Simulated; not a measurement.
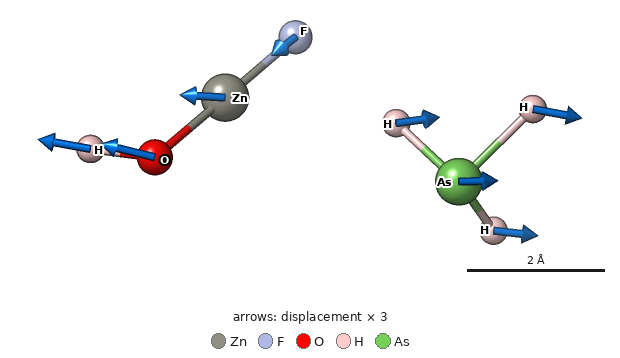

This is a relaxation of ZnAsH4OF. The starting structure is drawn; blue arrows show the displacements, magnified 3 times. The two geometries are superimposed by the best rigid fit.

Style: ball-and-stick. Shown from a free direction.

The run was meant to prepare an end point of a later path (reaction) calculation, from a guessed geometry; whether the relaxed structure still is that end point isn't judged here.

Theory: RKS PBE0/def2-SVP. Set-up: no spin polarisation; force threshold 0.03 eV/Å; at most 50 steps.

Q: Describe the change and its energy.

A: The largest move after the best rigid fit is that of the O atom, 0.28 Å. Largest moves by element: O 0.28 Å, H 0.27 Å, Zn 0.23 Å, As 0.20 Å, F 0.18 Å. Some distances before and after: F–Zn 1.772 → 1.744 Å, As–H 1.513 → 1.527 Å. Among the angles between lasting bonds that change: F–Zn–O 179.8° → 176.9°. Over 6 geometry steps the energy falls by 2.85 kJ/mol. The largest force component goes from 0.4 to 0.019 eV/Å.

Timing: the PBE0/def2-SVP relaxation behind this (8 atoms in its input) took 17 s on 2 threads of AMD EPYC 9R14 (Zen 4), with a peak memory of 0.29 GiB. The host was shared, and the program was a development build.
